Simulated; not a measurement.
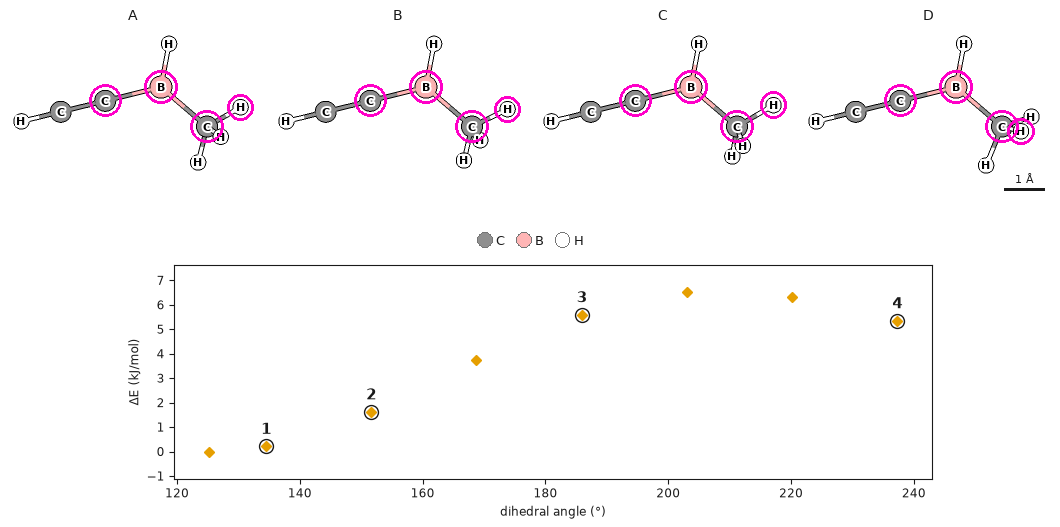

A scan of C3H5B: one C–B–C–H dihedral angle is varied, with the rest of the molecule carried along rigidly. The frames are shuffled; the numbered points of the plot belong to them. Style: ball-and-stick. Shown at a tilt. The ringed atoms are those of the scanned coordinate.

Single-point energies from the program with CCSD(T) in the def2-TZVPP basis, on geometries moved rigidly from the minimum at PBE0-D4/def2-TZVP. Coupled cluster with a frozen core. Energies are counted from the PBE0-D4/def2-TZVP minimum geometry at the same level.

**Which frame belongs to which numbered point?**

Point 1 is frame A (the dihedral 134.5°, 0.21 kJ/mol); 2 is frame C (the dihedral 151.6°, 1.63 kJ/mol); 3 is frame B (the dihedral 185.9°, 5.60 kJ/mol); 4 is frame D (the dihedral 237.3°, 5.35 kJ/mol). Of the computed points the lowest is at the dihedral 125.2°, 0.00 kJ/mol. A local maximum lies at 203.0° (6.51 kJ/mol). The highest point, at 203.0°, lies 6.51 kJ/mol above the lowest and gives an upper estimate of the barrier to rotation, since the rotor is rigid.

Timing: 8 timed runs behind this (inputs of 9 atoms) took 30 to 32 s of wall time each (median 30 s), on 4 threads (processor not recorded). The program was a development build.
